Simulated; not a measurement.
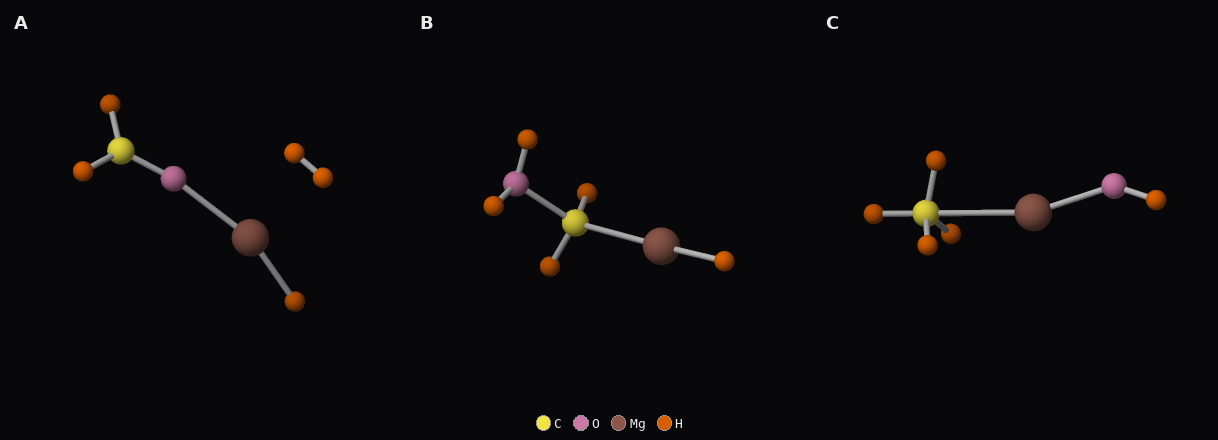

3 stationary structures of one formula. Charge +1, singlet. Geometries: PBE-D4/def2-SVP. Electronic energies: PBE-D4/def2-SVP, without zero-point energy. No frequency run is at hand to confirm each as a minimum. Each is one conformer, not always the lowest.

> Rank them by energy, lowest first.

C is lowest; A lies 165.0 kJ/mol above it, B lies 267.2 kJ/mol above it (Cs).

Run times: 3 timed runs behind this (inputs of 8 atoms) took 19 to 34 s of wall time each, on 2 threads of Intel Xeon Platinum 8488C. The hosts were shared, so the times are rough. The program was a development build.
